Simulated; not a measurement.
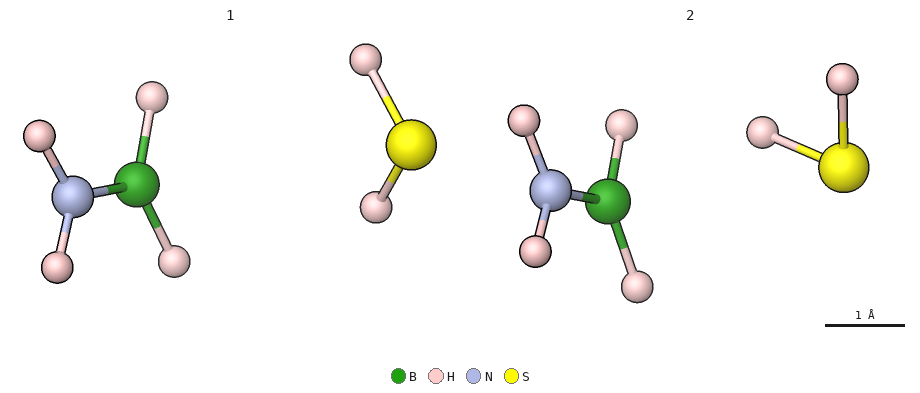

Two geometries of BNH6S, drawn at one scale. One is the start of a relaxation, the other its converged end. Style: ball-and-stick. Shown from a free direction.

These are results of RKS PBE0/def2-SVP, not measurements. Set-up: no spin polarisation; force threshold 0.03 eV/Å; at most 50 steps.

> Which one is relaxed?

Structure 1 is the relaxed one. The run was meant to prepare an end point of a later path (reaction) calculation, from a guessed geometry; whether the relaxed structure still is that end point isn't judged here. An H atom moves most after the best rigid fit: 1.35 Å. By element the largest moves are H 1.35 Å, S 0.59 Å, B 0.27 Å, N 0.24 Å. Among the contacts that change: H–S 1.379 → 1.349 Å, B–H 1.202 → 1.211 Å. The energy falls by 2.51 kcal/mol in 25 accepted moves (30 points after the start). The largest force component goes from 0.73 to 0.0059 eV/Å. The line search rejected the trial steps at points 7, 12, 16, 24, 26 of the run, counted from 0. The forces were under the threshold at step 6 (counted from 0), but the run went on from there.

Time and hardware: the PBE0/def2-SVP relaxation behind this (9 atoms in its input) took 72 s on one thread of Arm Neoverse V1, with a peak memory of 0.16 GiB. Command: `dft run input.yaml --threads 1 --pin off --max-ram 2048MiB --backend cpu --events-out ev --progress --plain --runs-dir out`. The host was shared, and the program was a development build.
